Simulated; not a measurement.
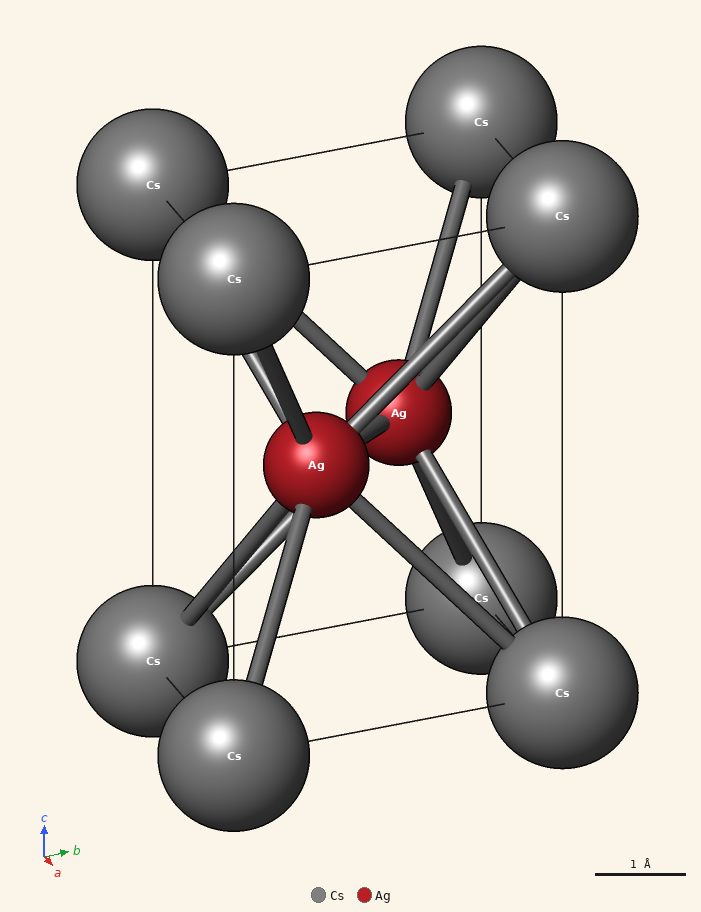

The figure gives a ball-and-stick picture of the atoms, viewed slightly off an axis. The conventional unit cell is drawn as a box.

CsAg$_{2}$, AlB₂ type, space group P6/mmm (No. 191), a = 4.850 Å, b = 4.850 Å, c = 5.462 Å, α = 90.00°, β = 90.00°, γ = 120.00°. Starting structure: a structure type filled with these elements by a generator (whether the compound takes this form wasn't checked). Earlier steps of the study may have refined or changed the cell and positions. It was the input of a calculation with the program.

This one geometry was computed with an electronic-structure code (DFT, plane waves, PAW) at three levels of theory: PBE with spin-orbit coupling, r2SCAN and PBE.

Q: How does the band gap change with the level of theory?

A: All levels give a metal.

Q: Collect the results in a table.

A:
| level | cutoff (eV) | k-mesh of the run's cell | gap (eV) | pressure (GPa) |
| --- | --- | --- | --- | --- |
| PBE with spin-orbit coupling | 420 | 12×12×8 | metal | 0.0 |
| r2SCAN | 500 | 12×12×8 | metal | -1.0 |
| PBE | 420 | 12×12×8 | metal | 0.0 |

Gaps are taken on the k-mesh, the band path or extra points of each run.

Wall-clock times with 3 atoms in the input: PBE single point, 58 s; r2SCAN single point, 1.7 min; PBE single point with spin-orbit coupling, 4.3 min. They ran on one thread of Arm Neoverse V1. This isn't a like-for-like benchmark. The hosts were shared, and the program was a development build.
